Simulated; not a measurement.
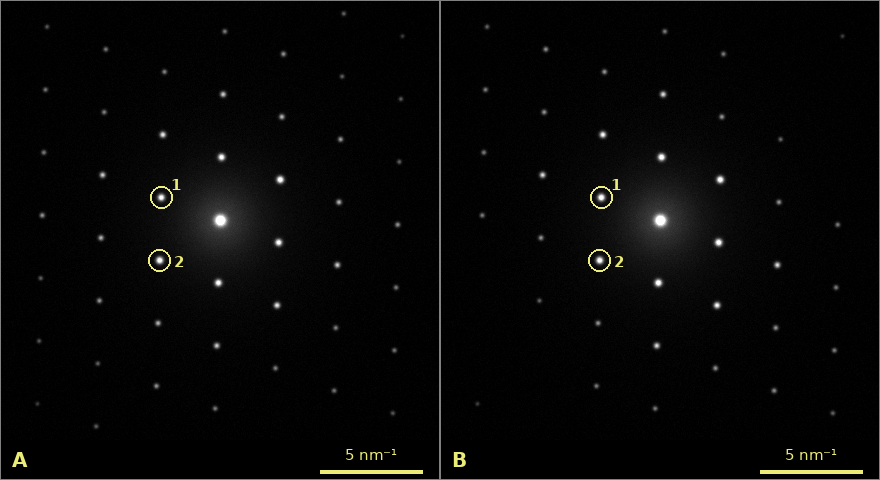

Kinematic electron diffraction patterns (300 kV, B = 0.5 Å², same scale) along [1-10] of the run's own cell, for the start and the end of one relaxation of LiH4S2 with DFT, PAW plane waves, lda. k mesh 5×5×5. The start is a generated model structure, and the relaxation ends in the nearest stationary point of its symmetry, not necessarily the ground state. Spot 1 is -1 -1 -2 and spot 2 is 0 0 -2 in both.

Start structure:

```
Li S H
1.0
     0.00000    5.61727    0.00000
     5.61727    0.00000    0.00000
     2.80863    2.80863   -5.62139
Li S H
2 4 8
Direct
  0.00000 0.00000 0.00000
  0.75000 0.25000 0.50000
  0.24000 0.24000 0.52000
  0.99000 0.49000 0.02000
  0.51000 0.01000 0.98000
  0.76000 0.76000 0.48000
  0.86000 0.70000 0.60000
  0.45000 0.79000 0.10000
  0.54000 0.70000 0.60000
  0.45000 0.11000 0.10000
  0.89000 0.55000 0.90000
  0.30000 0.14000 0.40000
  0.21000 0.55000 0.90000
  0.30000 0.46000 0.40000
```

> Which pattern belongs to the start structure, and which to the relaxed one?

A is the start: its cell gives d(1) = 3.244 Å, d(2) = 2.811 Å and an angle of 54.8°. The spot positions hardly differ, so the intensities decide: those computed from the start structure match A, and B is the relaxed structure.

> Name reflections whose intensity changes strongly on relaxation.

0 0 4 goes from 8.7 to 2.1 % of the strongest spot; 1 1 4 goes from 15 to 7.8 % of the strongest spot.

> Summarise the relaxation behind the change.

The cell was held fixed; with the mean shift removed, the atoms moved by up to 0.24 Å relative to the cell; the space group stayed I4_1/amd (No. 141); the free energy fell by 760 meV an atom.

Cost: the run behind this (14 atoms in its input) took 2.7 min of wall time on 2 threads (processor not recorded). Command: `dft run input.yaml --threads 2 --pin off --max-ram 2560MiB --backend cpu --events-out ev --progress --plain --runs-dir out`. The program was a development build.
